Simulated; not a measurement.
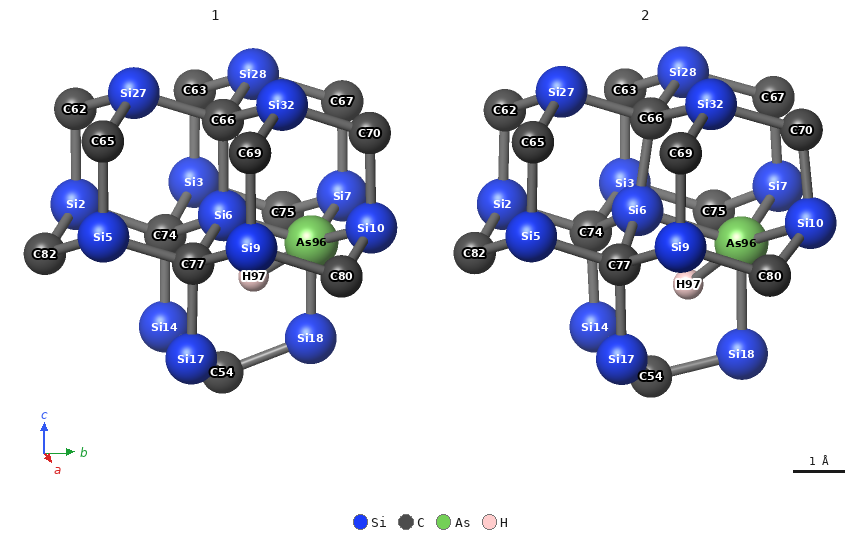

Two geometries of a defect cell of composition Si₄₈C₄₇AsH (cell charge +1), drawn at one scale. One is the start of a relaxation, the other its converged end. Style: ball-and-stick. Shown: the atoms within 4.2 Å of the atom that moves most (axes of the cell of the calculation (origin shifted)), from a free direction.

Level of theory: DFT, PBEsol, PAW, plane waves. Set-up: plane-wave cutoff 420 eV; k-point mesh 1 × 1 × 1; mesh shifted by (0.25, 0.25, 0.25); collinear spin; atoms relaxed in a fixed cell; force threshold 0.03 eV/Å; at most 80 steps.

**Which geometry has the lower energy?**

Structure 2 is the relaxed one. The atom that moves furthest is Si6 (0.36 Å roughly along [0 −3 1]). By element the largest moves are Si 0.36 Å, H 0.19 Å, C 0.12 Å, As 0.03 Å. The lattice vectors keep their values. Some distances before and after: Si6–Si18 3.058 → 3.626 Å, Si6–Si7 3.047 → 3.614 Å, Si10–Si18 3.079 → 3.613 Å, Si7–Si18 3.093 → 3.618 Å. Bond angles that change, for instance: C74–Si6–As96 111.2° → 101.1°, C66–Si6–C77 107.6° → 116.8°, Si6–C66–Si27 109.5° → 100.4°. Over 6 geometry steps the energy falls by 8.607 eV per cell of the calculation. Largest force component: 15 eV/Å at the start, 0.015 eV/Å at the end. The run took 2.3 min on 7 threads of Arm Neoverse-V2, peak memory 3.3 GiB.

Limits of the set-up: the cell is charged, on a uniform background, and energies carry no finite-size correction.
